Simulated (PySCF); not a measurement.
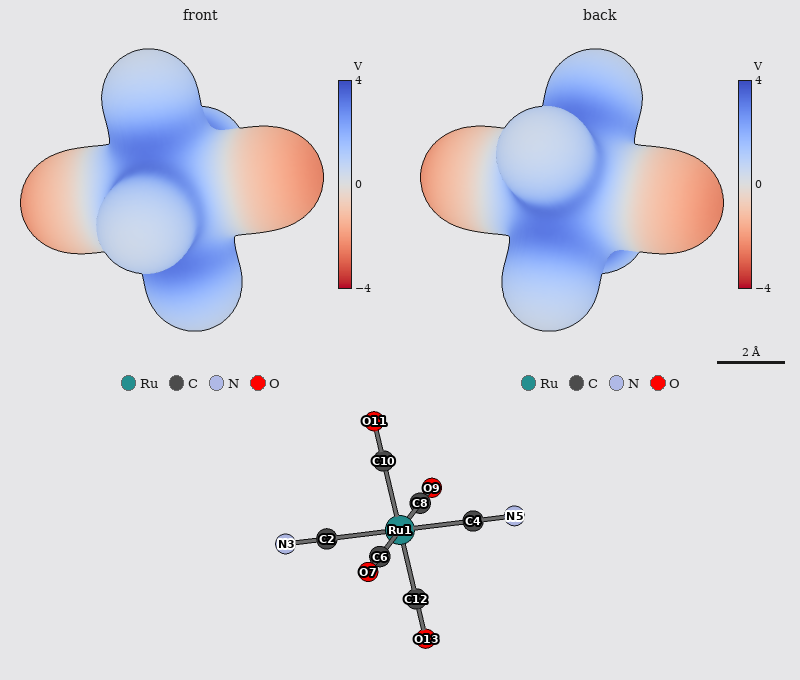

Figure 1: C6N2O4Ru (SMILES N#[C][Ru]([C]#N)(<-[C-]#[O+])(<-[C-]#[O+])(<-[C-]#[O+])<-[C-]#[O+]). The molecular electrostatic potential painted on the density surface at 0.004 e/bohr³, seen from the front and from behind; red is negative and blue positive. The bare structure is drawn below in the same view.

Geometry: PBE0-D3(BJ)/def2-SVP; core potentials replace the inner electrons of Ru.

Computed with CAM-B3LYP/def2-SVPD, SCF density, gas phase, scalar-relativistic core potentials on the heavy atoms in PySCF 2.14.0.

The calculation's input:

```
{"job": {"kind": "uv", "xc": "CAM-B3LYP", "basis": "def2-SVPD", "ip": true, "nstates": 10}, "charge": 0, "multiplicity": 1}
Ru     0.002416    -0.003802     0.002439
C     -0.018798    -0.023423     2.057119
N     -0.033417    -0.033763     3.219165
C      0.021873     0.012972    -2.052444
N      0.031347     0.024215    -3.214572
C      1.962156    -0.000643     0.020513
O      3.091186     0.001517     0.030873
C     -1.957380    -0.005231    -0.019646
O     -3.086336    -0.006438    -0.034863
C      0.000706     1.955596     0.018689
O     -0.000321     3.084608     0.028144
C      0.006304    -1.964423    -0.012510
O      0.010885    -3.093284    -0.020718
```

Command:

```sh
OMP_NUM_THREADS=1 python probes_run.py task.json out
```

Q: Which sites attract a positive test charge, and which a negative one?

A: A positive charge is drawn to the negative regions and a negative charge to the positive ones. The most negative region (about −2.2 V) lies over N3 and N5, the most positive (about +3.1 V) over the C and Ru atoms.

Time and hardware: the TDDFT CAM-B3LYP/def2-SVPD run behind this (13 atoms in its input) needed 9.7 min of wall time on one thread of Arm Neoverse V2, with a peak memory of 1.8 GiB. The host was shared with other jobs.
